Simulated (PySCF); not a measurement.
```xyz
9
charge -1, multiplicity 1
O     2.3555    0.4148    0.3747
C     1.2394    0.0739    0.1803
S     0.1458    1.3365   -0.6231
C    -1.2442    0.3527   -0.3936
C    -0.8986   -0.9328    0.1437
C     0.4454   -1.0068    0.4063
F     0.9100   -2.2386    1.0406
H    -2.2296    0.7536   -0.7086
H    -1.5742   -1.7230    0.3124
```

Geometry: a frame of a GFN2-xTB molecular-dynamics simulation, not a minimum.

Describe the molecule in this file.

It has 9 atoms: 4 carbon, 2 hydrogen, 1 fluorine, 1 oxygen and 1 sulfur (C₄H₂FOS⁻). As SMILES it reads `[O-]c1sccc1F`. Independent rings (smallest set): 1 of 5 members, 1 of them aromatic. Among its groups: C–F bond. Coordination: 4 C trigonal planar; 1 S bent.

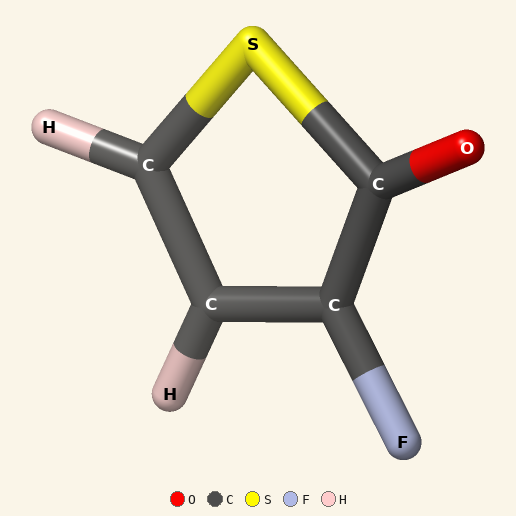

The TDDFT PBE0/def2-SVPD run behind this (9 atoms in its input) took 12 s on one thread of Arm Neoverse V2, with a peak memory of 0.74 GiB. The host was shared with other jobs.
